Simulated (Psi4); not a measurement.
# CaI (SMILES [Ca][I]): UHF/def2-QZVPP (density fitting, core potential, sweep point 6)

What is the vertical ionisation energy of CaI at UHF/def2-QZVPP (density fitting, core potential, sweep point 6)? 

The calculation is run with Psi4 1.11.

## Step 1: The molecule

CaI: 2 atoms, total charge 0, spin state doublet. SMILES: `[Ca][I]`. Geometry: a GFN2-xTB relaxation, a rough one for these elements and not checked as a minimum.

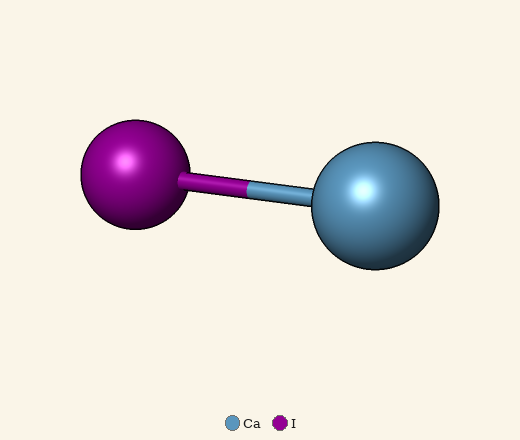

Viewed from a chosen angle; calcium blue, iodine purple.

## Step 2: A single-point energy at UHF/def2-QZVPP (density fitting, core potential, sweep point 6)

The input, input.dat:

```
memory 1600 MB

molecule {
  0 2
  Ca     0.000000     0.000000     0.000000
  I      0.000000     0.000000     2.927200
  symmetry c1
}

set {
  basis def2-QZVPP
  reference uhf
  puream true
  scf_type df
  maxiter 150
}

e, wfn = energy('hf', return_wfn=True)
```

Run with:

```bash
$ psi4 -i input.dat -o output.dat -n 1
```

output.dat:

```text
[...]
    !!!  WARNING: ECP capability is in beta. Please check occupations closely.  !!!
[...]
  Running in c1 symmetry.
[...]
  Nuclear repulsion =   90.389657466179287
[...]
  Multiplicity = 2
[...]
  Nalpha       = 23
  Nbeta        = 22
[...]
    Number of basis functions: 152
[...]
   @DF-UHF iter   1:  -972.81949732378700   -2.38306e+00   6.77823e-03 ADIIS/DIIS
[...]
   @DF-UHF iter  11:  -973.52018296551989   -3.81863e-07   8.50622e-07 DIIS
[...]
   @S^2 Observed:                7.506486283E-01
[...]
    Orbital Energies [Eh]
    ---------------------
    Alpha Occupied:
       1A   -149.390778     2A    -16.848357     3A    -13.655732
       4A    -13.655281     5A    -13.655281     6A     -7.677701
       7A     -5.526776     8A     -5.525442     9A     -5.525442
      10A     -2.273330    11A     -2.221014    12A     -2.220324
      13A     -2.220323    14A     -2.219057    15A     -2.219057
      16A     -1.370912    17A     -1.370909    18A     -1.370562
      19A     -0.829870    20A     -0.371528    21A     -0.338145
      22A     -0.338143    23A     -0.227154
    Alpha Virtual:
      24A      0.002796    25A      0.002798    26A      0.026296
[...]
  @DF-UHF Final Energy:  -973.52018296551989
   => Energetics <=
    Nuclear Repulsion Energy =             90.3896574661792869
    One-Electron Energy =               -1625.9858078554573240
    Two-Electron Energy =                 562.0759674237582431
    Total Energy =                       -973.5201829655198935
  UHF NO Occupations:
  HONO-2 :   21  A 1.9999451
  HONO-1 :   22  A 1.9998347
[...]
 Multipole Moments:
 ------------------------------------------------------------------------------------
     Multipole            Electronic (a.u.)      Nuclear  (a.u.)        Total (a.u.)
 ------------------------------------------------------------------------------------
 L = 1.  Multiply by 2.5417464519 to convert [e a0] to [Debye]
 Dipole X            :         -0.0000194            0.0000000           -0.0000194
 Dipole Y            :          0.0000364            0.0000000            0.0000364
 Dipole Z            :         49.1774147          -51.0183281           -1.8409134
 Magnitude           :                                                    1.8409134
[...]
```

Run time: 3.6 s. Hardware: 1 thread of Intel Xeon 6975P-C (Granite Rapids), shared host; peak memory 0.34 GiB.

## Step 3: The singlet cation

The input, input.in:

```
memory 1.6 GB

molecule {
  1 1
  Ca     0.000000     0.000000     0.000000
  I      0.000000     0.000000     2.927200
  symmetry c1
}

set {
  reference rhf
  puream    true
  scf_type  df
}

E = energy("hf/def2-QZVPP")
print_variables()
```

Run with:

```bash
$ psi4 -i input.in -o input.out -n 1
```

input.out:

```text
[...]
    !!!  WARNING: ECP capability is in beta. Please check occupations closely.  !!!
[...]
  Running in c1 symmetry.
[...]
  Nuclear repulsion =   90.389657466179287
[...]
  Multiplicity = 1
[...]
  Nalpha       = 22
  Nbeta        = 22
[...]
    Number of basis functions: 152
[...]
   @DF-RHF iter   1:  -972.81742827448954   -2.38099e+00   6.33720e-03 DIIS/ADIIS
[...]
   @DF-RHF iter   8:  -973.30281222927908   -6.08129e-07   7.85367e-07 DIIS
[...]
    Orbital Energies [Eh]
    ---------------------
    Doubly Occupied:
       1A   -149.626350     2A    -17.079613     3A    -13.888694
       4A    -13.888272     5A    -13.888272     6A     -7.828344
       7A     -5.677967     8A     -5.675642     9A     -5.675642
      10A     -2.496128    11A     -2.372506    12A     -2.371303
      13A     -2.371302    14A     -2.368625    15A     -2.368624
      16A     -1.598172    17A     -1.598172    18A     -1.593518
      19A     -0.973642    20A     -0.514060    21A     -0.480761
      22A     -0.480759
[...]
  @DF-RHF Final Energy:  -973.30281222927908
   => Energetics <=
    Nuclear Repulsion Energy =             90.3896574661792869
    One-Electron Energy =               -1617.7520278790821067
    Two-Electron Energy =                 554.0595581836238352
    Total Energy =                       -973.3028122292790840
[...]
 Multipole Moments:
 ------------------------------------------------------------------------------------
     Multipole            Electronic (a.u.)      Nuclear  (a.u.)        Total (a.u.)
 ------------------------------------------------------------------------------------
 L = 1.  Multiply by 2.5417464519 to convert [e a0] to [Debye]
 Dipole X            :          0.0000071            0.0000000            0.0000071
 Dipole Y            :         -0.0000038            0.0000000           -0.0000038
 Dipole Z            :         44.2078546          -51.0183281           -6.8104736
 Magnitude           :                                                    6.8104736
[...]
```

It took 3.3 s on 1 thread of Intel Xeon 6975P-C (Granite Rapids), shared host; peak memory 0.34 GiB.

## Step 4: Summary of results

At UHF/def2-QZVPP (density fitting, core potential, sweep point 6):

| quantity | value |
| --- | --- |
| doublet CaI: total energy | -973.52018 Eh |
| doublet CaI: dipole moment | 4.68 D |
| doublet CaI: HOMO energy (highest over α and β) | -6.18 eV |
| doublet CaI: LUMO energy (lowest over α and β) | -0.22 eV |
| doublet CaI: ⟨S²⟩ | 0.751 |
| singlet cation: total energy | -973.30281 Eh |
| singlet cation: HOMO energy | -13.08 eV |
| singlet cation: LUMO energy | -5.64 eV |
| singlet cation: HOMO–LUMO gap | 7.44 eV |
| vertical ionisation energy (to the singlet cation) | 5.915 eV |

In words: Removing an electron at fixed nuclei costs 5.91 eV (571 kJ/mol). Only the singlet of the ionised species was computed; a triplet could lie lower.
